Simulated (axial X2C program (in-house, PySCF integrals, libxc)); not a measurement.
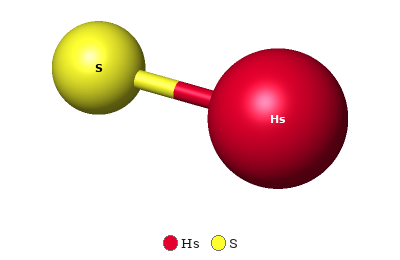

*The molecule at the reference distance of 2.166 Å.*

# Run report: HsS⁻, relativistic diatomic calculation

System: HsS⁻, single determinant with Ω = 7/2.
Method: PBE0, two-component X2C with atomic mean-field Coulomb and Gaunt terms, Hs dyall-acv3z, S dyall-av3z (cores contracted) (axial X2C program (in-house, PySCF integrals, libxc)).

### Input file
```
{"zs": [108, 16], "q": -1, "bas": ["dyall-acv3z", "dyall-av3z"], "levels": ["PBE0", "HF", "r2SCAN"], "cc": true, "r0": 2.19, "thr": -2.0, "nmax": 90, "npts": 10, "nst": 2, "ntry": 6}
```

The line is the task of a batch: nuclear charges, charge, bases, the levels to run, a first guess of the distance and further settings. This report covers PBE0 with spin-orbit coupling. The log is that of the reference distance 2.166 Å.

Hardware: 1 thread of Arm Neoverse V1, 24 GiB of memory available, shared host.

The run was one of a batch that the task file lists, launched with:
```bash
python <driver script> task.json out
```

### Output
```
two-component X2C + atomic mean field  PBE0
basis functions 292  fitting functions 1307  grid points 5081
iter        total energy     max residual
   1     -43170.372198941     7.73e+01
   2     -43173.127815524     5.98e+01
   3     -43174.959841804     1.51e+01
   4     -43175.087882647     7.29e+00
   5     -43175.465235028     5.58e+00
   6     -43175.586467341     1.42e+00
   7     -43175.605790360     2.55e+00
   8     -43175.615655202     8.87e-01
   9     -43175.618721647     6.70e-01
  10     -43175.619742335     7.04e-01
  11     -43175.620612342     2.08e-01
  12     -43175.620870467     1.73e-01
  13     -43175.620949750     1.48e-01
  14     -43175.621056391     4.49e-02
  15     -43175.621084865     6.28e-02
  16     -43175.621100250     7.74e-02
  17     -43175.621108657     3.89e-02
  18     -43175.621112709     2.14e-02
  19     -43175.621114468     1.49e-02
  20     -43175.621115188     1.21e-02
  21     -43175.621115608     3.87e-03
  22     -43175.621115761     2.98e-03
  23     -43175.621115870     1.31e-03
  24     -43175.621115912     1.72e-03
  25     -43175.621115931     2.12e-03
  26     -43175.621115940     1.45e-03
  27     -43175.621115945     7.35e-04
  28     -43175.621115949     3.89e-04
  29     -43175.621115951     2.52e-04
  30     -43175.621115952     3.63e-04
  31     -43175.621115952     8.95e-05
  32     -43175.621115953     1.15e-04
  33     -43175.621115953     8.53e-05
  34     -43175.621115953     5.69e-05
  35     -43175.621115953     3.97e-05
  36     -43175.621115953     3.80e-05
  37     -43175.621115953     1.65e-05
converged
one-electron -58983.71897452  Coulomb 16134.84643069  exact exchange -170.01823719  xc functional -524.26035766  nuclear repulsion 422.16907686  atomic mean-field constant -54.63905414
```

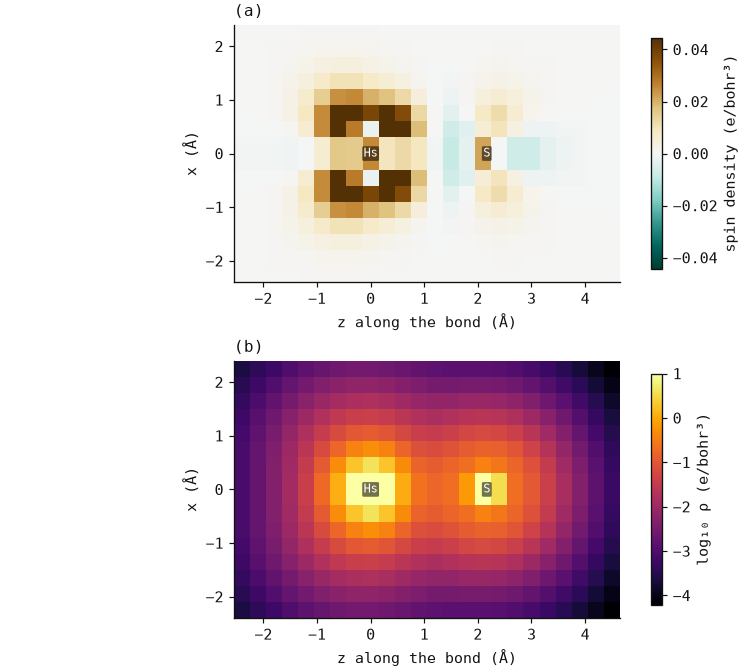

*(a) spin density; (b) electron density on a logarithmic scale, in a plane that holds the axis, at 2.17 Å, on points 0.3 Å apart (one half computed, the other mirrored); the structure near the nuclei is finer than these points.*

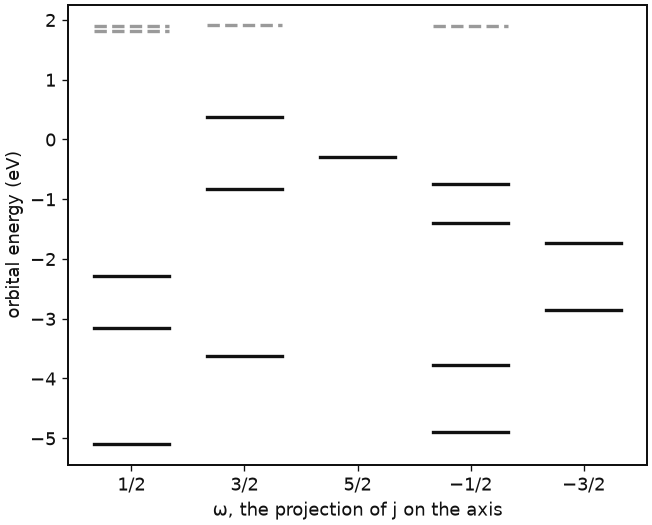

*Orbital energies near the frontier at 2.17 Å, filled (solid) and empty (dashed).*

The highest filled spinor (3/2; 66 % Hs d, 17 % S p) lies at 0.38 eV, the lowest empty one (1/2; 67 % Hs p, 16 % Hs d) at 1.82 eV. A filled level above zero is held only by the finite basis .

### What the run reported

- outcome: not converged in a step after the SCF shown
- wall time: 7 s
- peak memory: 1 GiB

### What went wrong

The SCF whose log is shown converged, but a later step did not. The run therefore gave no full result.
